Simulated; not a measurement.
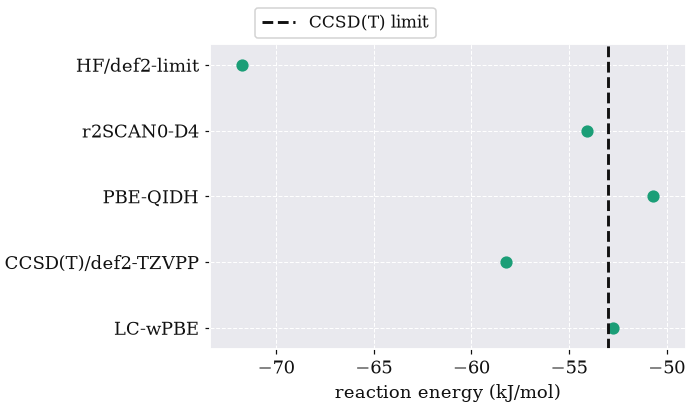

Electronic reaction energy of SiNH₄SeF (N[SiH](F)[SeH]) + CH₄O (CO) → CH₆FNOSi (CO[SiH](N)F) + H₂Se ([SeH2]) (SMILES in brackets) at several levels (functionals in def2-TZVPP unless a basis is named), isolated molecules at PBE0-D4 triple-zeta geometries, minima by their frequencies, no zero-point or thermal terms. The line is frozen-core CCSD(T) at the basis limit (MP2 extrapolated from triple and quadruple zeta, plus CCSD(T) less MP2 in a smaller set). PBE-QIDH holds a correlation term that converges slowly with the basis, so part of the distance to the limit is basis error. No dispersion term is added to PBE-QIDH and LC-wPBE. The distance of CCSD(T)/def2-TZVPP to the limit includes basis error. The limit lies 5.2 kJ/mol from CCSD(T)/def2-TZVPP, so the line itself is uncertain by a part of that.

Question: Which level comes closest to the line (CCSD(T) limit), and which misses most?

Answer: Closest LC-wPBE (−52.8 kJ/mol), against −53.0 kJ/mol; farthest HF/def2-limit (−71.7 kJ/mol).

Question: Give the values.

Answer:
```csv
level,kJ/mol,less CCSD(T) limit
HF/def2-limit,−71.7,−18.7
r2SCAN0-D4,−54.1,−1.1
PBE-QIDH,−50.7,2.3
CCSD(T)/def2-TZVPP,−58.2,−5.2
LC-wPBE,−52.8,0.2
CCSD(T) limit,−53.0,0.0
```

Note: no scalar relativity up to krypton; outer-core shells are correlated without core-valence functions, which makes the correlated values less sure; one conformer of each flexible molecule.
